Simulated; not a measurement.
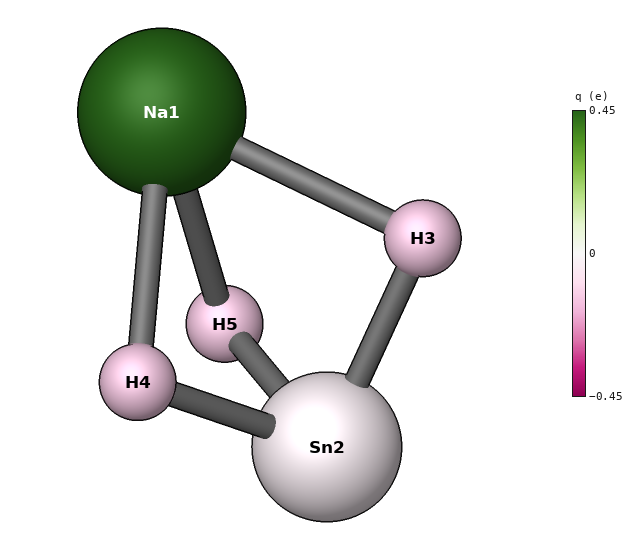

Atoms are coloured by their Mulliken charges. Computed geometry: PBE0-D4/def2-TZVP optimisation. No frequency run is at hand to confirm it as a minimum. Level of theory: RKS PBE0-D4/def2-TZVP, core potentials on Sn.

Give the Mulliken charges atom by atom.

```tsv
atom	value (e)
Na1	0.44
Sn2	−0.03
H3	−0.14
H4	−0.14
H5	−0.14
```

Mulliken values depend strongly on the basis set and can even reverse the polarity of a bond.

Time and hardware: the PBE0-D4/def2-TZVP run behind this (5 atoms in its input) took 9 s of wall time on 2 threads of Arm Neoverse V2. The host was shared with other jobs. The program was a development build.
